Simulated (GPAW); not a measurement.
# 1T-NbSSe monolayer: work function by functional and basis

Wanted: work functions and dipole of 1T-NbSSe monolayer, with the cost of each level.

Calculated with GPAW 26.7.0; GPAW, PAW setups; layer in a repeated cell with vacuum, relaxation of atoms and in-plane cell, in the first sound run; inputs show where later runs differ.

**1. The starting structure**

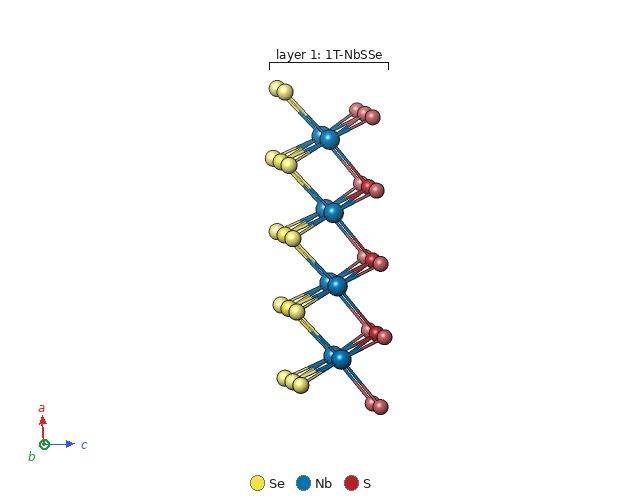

The cell as given, from the side, with the c axis across the page (selenium yellow, niobium blue, sulfur red). 3×1×1 cells are drawn. Some periodic images of atoms are drawn too.

The cell holds 3 atoms: 1 Se, 1 Nb and 1 S. Cell: a = 3.405 Å, b = 3.405 Å, c = 19.463 Å, α = 90.0°, β = 90.0°, γ = 120.0°. Vacuum lies along c.

**2. Relaxation**

The atoms are relaxed first, since the surface dipole, and with it the work function, follows the positions of the outer layers.

run.py reads:

```python
import json
import numpy as np
from ase import Atoms
from ase.filters import FrechetCellFilter
from ase.optimize import BFGS
from gpaw import GPAW, PW

slab = Atoms(
    ['Se', 'Nb', 'S'],
    positions=[
        [1.70250, 0.98294, 8.00000],
        [0.00000, 0.00000, 9.84492],
        [-0.00000, 1.96588, 11.46277]],
    cell=[[3.405, 0.0, 0.0], [-1.7025, 2.94882, 0.0], [0.0, 0.0, 19.4628]],
    pbc=[True, True, True])

slab.calc = GPAW(mode=PW(600), xc='PBE', kpts={'size': (9, 9, 1), 'gamma': True},
                 occupations={'name': 'fermi-dirac', 'width': 0.05}, nbands='160%',
                 convergence={'density': 1e-05}, maxiter=200,
                 symmetry={'tolerance': 1e-3}, txt='slab.txt')
result = {}
# The in-plane cell is free; stress needs a cell that repeats along all three vectors
path = []
opt = BFGS(FrechetCellFilter(slab, mask=[1, 1, 0, 0, 0, 1]), maxstep=0.2)
opt.attach(lambda: path.append((slab.get_potential_energy(), slab.positions.tolist(), slab.get_forces().tolist())))
result['relaxed'] = bool(opt.run(fmax=0.02, steps=45))
result['path'] = path
result['cell'] = slab.cell.tolist()
print('in-plane lattice', slab.cell.cellpar().round(4)[[0, 1, 5]])
energy = slab.get_potential_energy()
fermi = slab.calc.get_fermi_level()
v = slab.calc.get_electrostatic_potential().mean((0, 1)) - fermi
n = slab.calc.get_pseudo_density().mean((0, 1))
L = slab.cell[2, 2]
z = np.arange(len(v)) * L / len(v)
low, high = slab.positions[:, 2].min(), slab.positions[:, 2].max()
below, above = np.interp([low - 5.8, high + 5.8], z, v)
slopes = [np.interp(x, z, np.gradient(v, z)) for x in (low - 5.8, high + 5.8)]
eps = np.array([[slab.calc.get_eigenvalues(k, s) for k in range(len(slab.calc.get_ibz_k_points()))]
                for s in range(slab.calc.get_number_of_spins())]) - fermi
top, bottom = eps[eps < 0].max(), eps[eps > 0].min()
dipole = slab.get_dipole_moment()[2]
print(f'energy {energy:.4f} eV, Fermi level {fermi:.4f} eV, dipole {dipole:.5f} e A')
print(f'potential 5.8 A off the faces, from the Fermi level: lower {below:.4f} eV, upper {above:.4f} eV')
print(f'slope of the potential there: lower {slopes[0]:.5f}, upper {slopes[1]:.5f} eV/A')
print(f'nearest levels on the mesh: {top:.4f} and {bottom:.4f} eV')
print('magnetic moment', round(slab.get_magnetic_moment(), 3))
result.update(energy=energy, fermi=fermi, dipole=dipole, below=below, above=above, slopes=slopes, edges=[top, bottom],
              z=z.tolist(), v=v.tolist(), n=n.tolist(), positions=slab.positions.tolist(),
              forces=slab.get_forces(apply_constraint=False).tolist(), moments=slab.get_magnetic_moments().tolist())
json.dump(result, open('result.json', 'w'))
```

Command:

```
$ OMP_NUM_THREADS=1 OPENBLAS_NUM_THREADS=1 python run.py
```

The log of the run:

```text
Step          Energy          fmax
BFGS:    0      -20.559109        1.408395
BFGS:    1      -20.616095        1.143846
BFGS:    2      -20.709988        0.404146
BFGS:    3      -20.714700        0.269953
BFGS:    4      -20.719058        0.177474
BFGS:    5      -20.727594        0.202139
BFGS:    6      -20.730789        0.121508
BFGS:    7      -20.731526        0.045705
BFGS:    8      -20.731580        0.021202
BFGS:    9      -20.731586        0.005793
in-plane lattice [  3.4308   3.4308 120.    ]
energy -20.7207 eV, Fermi level -1.2060 eV, dipole -0.03039 e A
potential 5.8 A off the faces, from the Fermi level: lower 5.0787 eV, upper 5.2082 eV
slope of the potential there: lower -0.02780, upper -0.02776 eV/A
nearest levels on the mesh: -0.0295 and 0.0157 eV
magnetic moment 0.0
```

It took 4.2 min on 1 thread of Arm Neoverse V1, shared host; peak memory 0.33 GiB.

This step gave:

- dipole along the normal: -0.03039 e·Å
- levels nearest the Fermi level on the mesh: -0.02949, 0.01565 eV from the Fermi level

Electrostatic potential energy of an electron (without an applied field's), less the Fermi level, planar mean against z:

```csv
z (Å),"electrostatic potential energy of an electron (without an applied field's), less the Fermi level, planar mean (eV)"
0,5.14
1,5.12
2,5.09
3,5.06
4,5.03
5,5.00
6,4.90
7,3.28
8,-17.0
9,-4.91
10,-18.3
11,-10.2
12,0.124
13,5.11
14,5.29
15,5.27
16,5.24
17,5.21
18,5.18
19,5.16
```

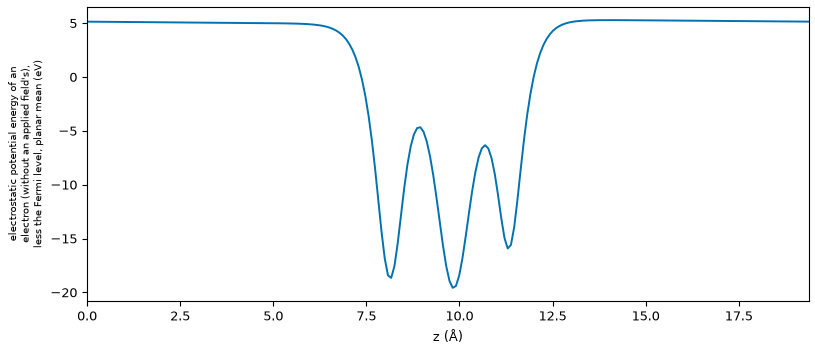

Electrostatic potential energy of an electron (without an applied field's), less the Fermi level, planar mean against z.

Table of pseudo valence density, planar mean by z:

```csv
z (Å),"pseudo valence density, planar mean (e/Å³)"
4,9.9e-6
5,2.0e-4
6,0.00413
7,0.0847
8,0.245
9,0.387
10,1.06
11,0.450
12,0.237
13,0.0127
14,5.1e-4
15,2.3e-5
```

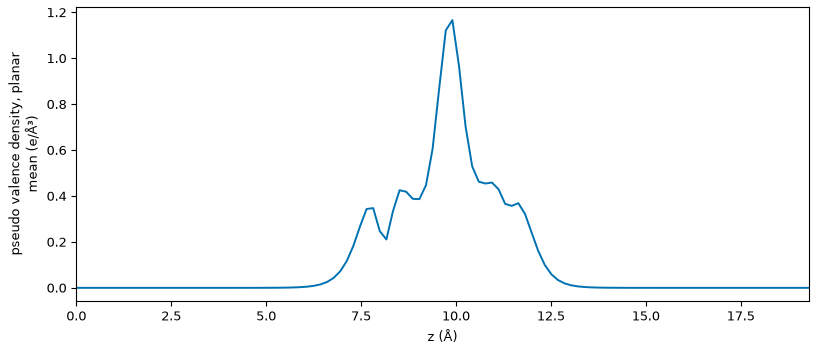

Pseudo valence density, planar mean, plotted against z.

The relaxation lowered the energy of the cell by 0.173 eV (energies extrapolated to zero smearing; the optimiser's log prints free energies). The largest force left on a free atom is 0.0058 eV/Å.

**3. The slab's potential**

The work function is the vacuum plateau of the electrostatic potential less the Fermi level; a dipole layer lets the two faces have plateaus of their own.

This step: GPAW, PAW setups; slab in vacuum (GPAW 26.7.0).

The cell differs from the one that the last finished run ended in (c 19.463 → 19.203 Å).

Changes to run.py since step 2:

```diff
@@ -3,4 +3,2 @@
 from ase import Atoms
-from ase.filters import FrechetCellFilter
-from ase.optimize import BFGS
 from gpaw import GPAW, PW
@@ -10,21 +8,14 @@
     positions=[
-        [1.70250, 0.98294, 8.00000],
-        [0.00000, 0.00000, 9.84492],
-        [-0.00000, 1.96588, 11.46277]],
-    cell=[[3.405, 0.0, 0.0], [-1.7025, 2.94882, 0.0], [0.0, 0.0, 19.4628]],
-    pbc=[True, True, True])
+        [1.71539, 0.99038, 8.00000],
+        [0.00000, -0.00000, 9.71232],
+        [0.00000, 1.98077, 11.20305]],
+    cell=[[3.43078, 0.0, 0.0], [-1.71539, 2.97115, 0.0], [0.0, 0.0, 19.203]],
+    pbc=[True, True, False])
 
-slab.calc = GPAW(mode=PW(600), xc='PBE', kpts={'size': (9, 9, 1), 'gamma': True},
+slab.calc = GPAW(mode=PW(400), xc='PBE', kpts={'size': (9, 9, 1), 'gamma': True},
                  occupations={'name': 'fermi-dirac', 'width': 0.05}, nbands='160%',
                  convergence={'density': 1e-05}, maxiter=200,
+                 poissonsolver={'dipolelayer': 'xy'},
                  symmetry={'tolerance': 1e-3}, txt='slab.txt')
 result = {}
-# The in-plane cell is free; stress needs a cell that repeats along all three vectors
-path = []
-opt = BFGS(FrechetCellFilter(slab, mask=[1, 1, 0, 0, 0, 1]), maxstep=0.2)
-opt.attach(lambda: path.append((slab.get_potential_energy(), slab.positions.tolist(), slab.get_forces().tolist())))
-result['relaxed'] = bool(opt.run(fmax=0.02, steps=45))
-result['path'] = path
-result['cell'] = slab.cell.tolist()
-print('in-plane lattice', slab.cell.cellpar().round(4)[[0, 1, 5]])
 energy = slab.get_potential_energy()
```

The log of the run:

```text
energy -20.6866 eV, Fermi level -1.1551 eV, dipole -0.02218 e A
potential 5.8 A off the faces, from the Fermi level: lower 4.9493 eV, upper 5.3444 eV
slope of the potential there: lower -0.00002, upper 0.00004 eV/A
nearest levels on the mesh: -0.0299 and 0.0156 eV
magnetic moment 0.0
```

The job ended after 16 s (1 thread; peak memory 0.18 GiB).

Numbers from this step:

| Property | Result |
| --- | --- |
| dipole along the normal | -0.02218 e·Å |
| levels nearest the Fermi level on the mesh | -0.02993, 0.01564 eV from the Fermi level |
| upper work function | 5.344 eV |
| lower work function | 4.949 eV |

Table of electrostatic potential energy of an electron (without an applied field's), less the Fermi level, planar mean by z:

```csv
z (Å),"electrostatic potential energy of an electron (without an applied field's), less the Fermi level, planar mean (eV)"
0,5.15
1,4.95
2,4.95
3,4.95
4,4.95
5,4.94
6,4.83
7,2.46
8,-18.7
9,-6.19
10,-15.6
11,-13.3
12,1.82
13,5.20
14,5.34
15,5.34
16,5.34
17,5.34
18,5.34
19,5.26
```

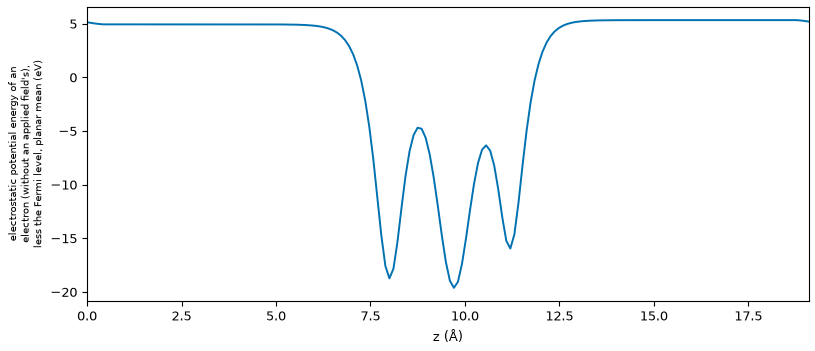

Electrostatic potential energy of an electron (without an applied field's), less the Fermi level, planar mean against z.

The pseudo valence density, planar mean by z:

```csv
z (Å),"pseudo valence density, planar mean (e/Å³)"
4,1.5e-5
6,0.00616
8,0.239
10,0.880
12,0.179
14,3.4e-4
16,0
```

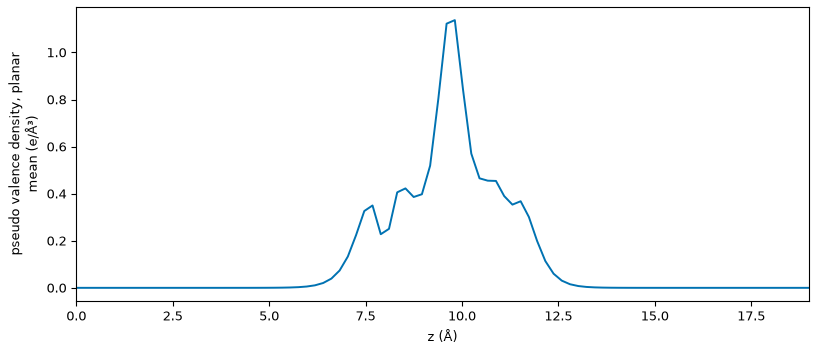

Pseudo valence density, planar mean against z.

The potential is flat to 4.0e-5 eV/Å where it is read, so the vacuum is wide enough.

**4. Self-consistent run: xc = "LDA"**

The same geometry under LDA, to see how far the functional moves the levels against the vacuum.

Changes to run.py since step 3:

```diff
@@ -14,3 +14,3 @@
 
-slab.calc = GPAW(mode=PW(400), xc='PBE', kpts={'size': (9, 9, 1), 'gamma': True},
+slab.calc = GPAW(mode=PW(400), xc='LDA', kpts={'size': (9, 9, 1), 'gamma': True},
                  occupations={'name': 'fermi-dirac', 'width': 0.05}, nbands='160%',
```

The log of the run:

```text
energy -22.9454 eV, Fermi level -1.4088 eV, dipole -0.01972 e A
potential 5.8 A off the faces, from the Fermi level: lower 5.2202 eV, upper 5.5717 eV
slope of the potential there: lower -0.00002, upper 0.00004 eV/A
nearest levels on the mesh: -0.0026 and 0.0112 eV
magnetic moment 0.0
```

Run time: 16 s. Hardware: 1 thread; peak memory 0.18 GiB.

This step gave:

| Property | Result |
| --- | --- |
| dipole along the normal | -0.01972 e·Å |
| levels nearest the Fermi level on the mesh | -0.002553, 0.01119 eV from the Fermi level |
| upper work function | 5.572 eV |
| lower work function | 5.220 eV |

Electrostatic potential energy of an electron (without an applied field's), less the Fermi level, planar mean against z:

```csv
z (Å),"electrostatic potential energy of an electron (without an applied field's), less the Fermi level, planar mean (eV)"
0,5.40
2,5.22
4,5.22
6,5.10
8,-18.4
10,-15.3
12,2.01
14,5.57
16,5.57
18,5.57
```

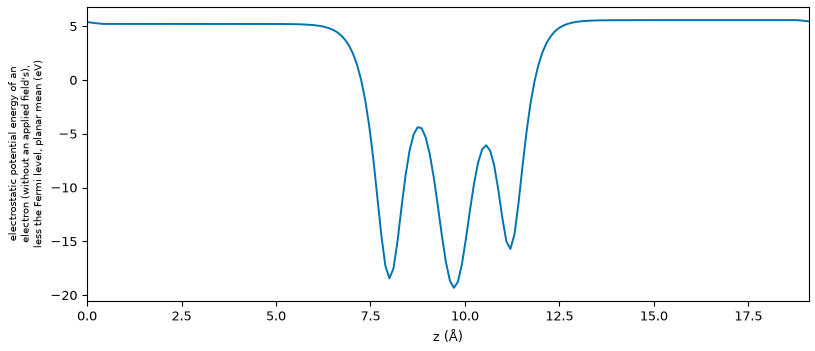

Electrostatic potential energy of an electron (without an applied field's), less the Fermi level, planar mean, plotted against z.

The pseudo valence density, planar mean by z:

```csv
z (Å),"pseudo valence density, planar mean (e/Å³)"
4,1.3e-5
6,0.00622
8,0.238
10,0.881
12,0.178
14,3.3e-4
16,0
```

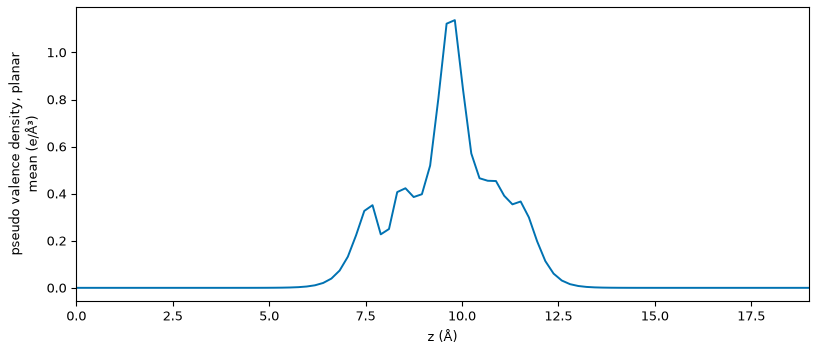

Pseudo valence density, planar mean, plotted against z.

Force by atom:

```csv
atom,x (eV/Å),y (eV/Å),z (eV/Å),size
Se1,0.000,0.000,0.587,0.587
Nb2,0.000,0.000,0.010,0.010
S3,0.000,0.000,-0.597,0.597
```

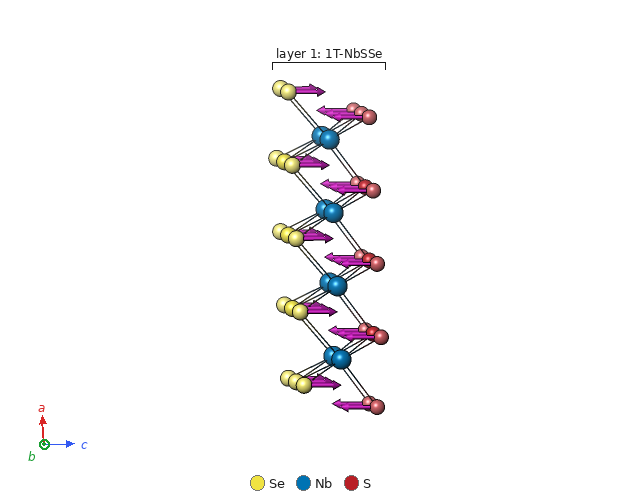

Force as arrows, the longest 0.597 eV/Å. 3×1×1 cells are drawn. Some periodic images of atoms are drawn too.

The upper face's work function is 5.572 eV, against 5.344 eV in the first plane-wave PBE run at this geometry.

**5. OptPBE vdW: xc = "optPBE-vdW"**

The same geometry under optPBE-vdW, to see how far the functional moves the levels against the vacuum (the van der Waals functionals take revPBE setups).

Changes to run.py since step 4:

```diff
@@ -14,3 +14,3 @@
 
-slab.calc = GPAW(mode=PW(400), xc='LDA', kpts={'size': (9, 9, 1), 'gamma': True},
+slab.calc = GPAW(mode=PW(400), xc='optPBE-vdW', kpts={'size': (9, 9, 1), 'gamma': True},
                  occupations={'name': 'fermi-dirac', 'width': 0.05}, nbands='160%',
```

The log of the run:

```text
energy -51.2434 eV, Fermi level -1.3136 eV, dipole -0.02209 e A
potential 5.8 A off the faces, from the Fermi level: lower 5.1658 eV, upper 5.5593 eV
slope of the potential there: lower -0.00002, upper 0.00004 eV/A
nearest levels on the mesh: -0.0450 and 0.0176 eV
magnetic moment 0.0
```

Elapsed: 25 s, on 1 thread; peak memory 0.3 GiB.

This step gave:

```yaml
dipole_along_the_normal: -0.02209 e·Å
levels_nearest_the_fermi_level_on_the_mesh: -0.04503, 0.01757 eV from the Fermi level
upper_work_function: 5.559 eV
lower_work_function: 5.166 eV
```

Table of electrostatic potential energy of an electron (without an applied field's), less the Fermi level, planar mean by z:

```csv
z (Å),"electrostatic potential energy of an electron (without an applied field's), less the Fermi level, planar mean (eV)"
0,5.36
1,5.17
2,5.17
3,5.17
4,5.17
5,5.16
6,5.02
7,2.57
8,-18.7
9,-6.21
10,-15.6
11,-13.2
12,1.92
13,5.39
14,5.55
15,5.56
16,5.56
17,5.56
18,5.56
19,5.48
```

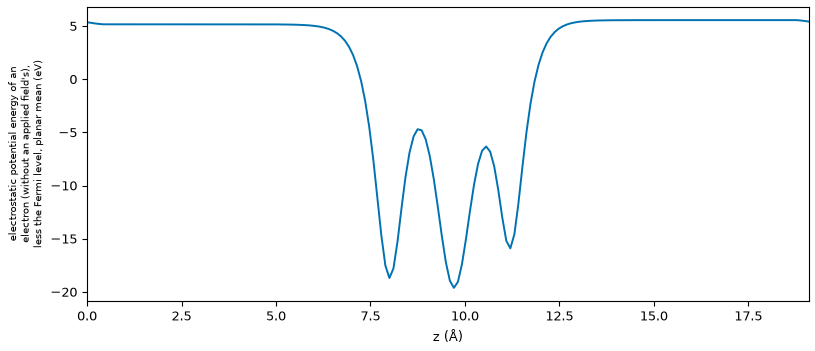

Electrostatic potential energy of an electron (without an applied field's), less the Fermi level, planar mean, plotted against z.

The upper face's work function is 5.559 eV, against 5.344 eV in the first plane-wave PBE run at this geometry.

**6. Self-consistent run: xc = "RPBE"**

The same geometry under RPBE, to see how far the functional moves the levels against the vacuum.

Changes to run.py since step 5:

```diff
@@ -14,3 +14,3 @@
 
-slab.calc = GPAW(mode=PW(400), xc='optPBE-vdW', kpts={'size': (9, 9, 1), 'gamma': True},
+slab.calc = GPAW(mode=PW(400), xc='RPBE', kpts={'size': (9, 9, 1), 'gamma': True},
                  occupations={'name': 'fermi-dirac', 'width': 0.05}, nbands='160%',
```

The log of the run:

```text
energy -19.5619 eV, Fermi level -1.0647 eV, dipole -0.02303 e A
potential 5.8 A off the faces, from the Fermi level: lower 4.8500 eV, upper 5.2602 eV
slope of the potential there: lower -0.00002, upper 0.00004 eV/A
nearest levels on the mesh: -0.0413 and 0.0174 eV
magnetic moment 0.0
```

Run time: 16 s. Hardware: 1 thread; peak memory 0.18 GiB.

This step gave:

- dipole along the normal: -0.02303 e·Å
- levels nearest the Fermi level on the mesh: -0.04131, 0.01744 eV from the Fermi level
- upper work function: 5.260 eV
- lower work function: 4.850 eV

The electrostatic potential energy of an electron (without an applied field's), less the Fermi level, planar mean by z:

```csv
z (Å),"electrostatic potential energy of an electron (without an applied field's), less the Fermi level, planar mean (eV)"
0,5.06
2,4.85
4,4.85
6,4.72
8,-18.8
10,-15.7
12,1.74
14,5.25
16,5.26
18,5.26
```

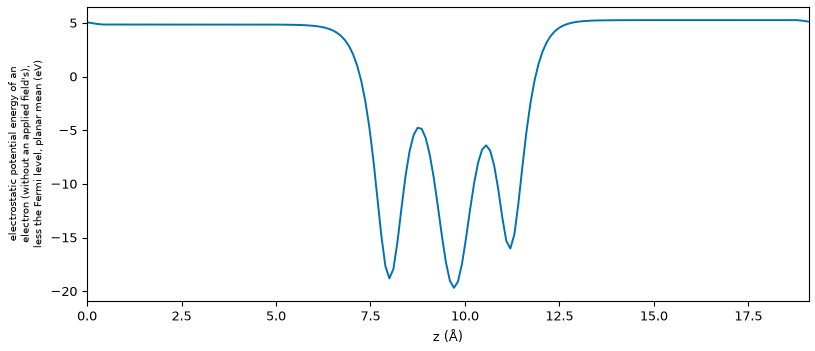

Electrostatic potential energy of an electron (without an applied field's), less the Fermi level, planar mean against z.

The upper face's work function is 5.260 eV, against 5.344 eV in the first plane-wave PBE run at this geometry.

**7. Self-consistent run: xc = "vdW-DF2"**

The same geometry under vdW-DF2, to see how far the functional moves the levels against the vacuum (the van der Waals functionals take revPBE setups).

Changes to run.py since step 6:

```diff
@@ -14,3 +14,3 @@
 
-slab.calc = GPAW(mode=PW(400), xc='RPBE', kpts={'size': (9, 9, 1), 'gamma': True},
+slab.calc = GPAW(mode=PW(400), xc='vdW-DF2', kpts={'size': (9, 9, 1), 'gamma': True},
                  occupations={'name': 'fermi-dirac', 'width': 0.05}, nbands='160%',
```

The log of the run:

```text
energy -193.9664 eV, Fermi level -1.3660 eV, dipole -0.02237 e A
potential 5.8 A off the faces, from the Fermi level: lower 5.2822 eV, upper 5.6807 eV
slope of the potential there: lower -0.00007, upper 0.00006 eV/A
nearest levels on the mesh: -0.0791 and 0.0206 eV
magnetic moment 0.0
```

Elapsed: 25 s, on 1 thread; peak memory 0.3 GiB.

Numbers from this step:

```yaml
dipole_along_the_normal: -0.02237 e·Å
levels_nearest_the_fermi_level_on_the_mesh: -0.07910, 0.02061 eV from the Fermi level
upper_work_function: 5.681 eV
lower_work_function: 5.282 eV
```

The upper face's work function is 5.681 eV, against 5.344 eV in the first plane-wave PBE run at this geometry.

**8. Self-consistent run: xc = "revPBE"**

The same geometry under revPBE, to see how far the functional moves the levels against the vacuum.

Changes to run.py since step 7:

```diff
@@ -14,3 +14,3 @@
 
-slab.calc = GPAW(mode=PW(400), xc='vdW-DF2', kpts={'size': (9, 9, 1), 'gamma': True},
+slab.calc = GPAW(mode=PW(400), xc='revPBE', kpts={'size': (9, 9, 1), 'gamma': True},
                  occupations={'name': 'fermi-dirac', 'width': 0.05}, nbands='160%',
```

The log of the run:

```text
energy -19.7354 eV, Fermi level -1.0705 eV, dipole -0.02281 e A
potential 5.8 A off the faces, from the Fermi level: lower 4.8498 eV, upper 5.2562 eV
slope of the potential there: lower -0.00002, upper 0.00004 eV/A
nearest levels on the mesh: -0.0387 and 0.0171 eV
magnetic moment 0.0
```

Wall time 16 s (1 thread); peak memory 0.18 GiB.

This step gave:

| Quantity | Value |
| --- | --- |
| dipole along the normal | -0.02281 e·Å |
| levels nearest the Fermi level on the mesh | -0.03875, 0.01707 eV from the Fermi level |
| upper work function | 5.256 eV |
| lower work function | 4.850 eV |

The upper face's work function is 5.256 eV, against 5.344 eV in the first plane-wave PBE run at this geometry.

[end of part 1 of 2]

[Logs are printed without paths, hosts, clocks, repeated set-up lines and the standing remarks that a program may print on its own settings, such as how far it seeks lower states.]

[Hosts, paths, dates, database ids (printed as entryN), source tags and the programs' standing remarks are cut or masked in the printed files.]
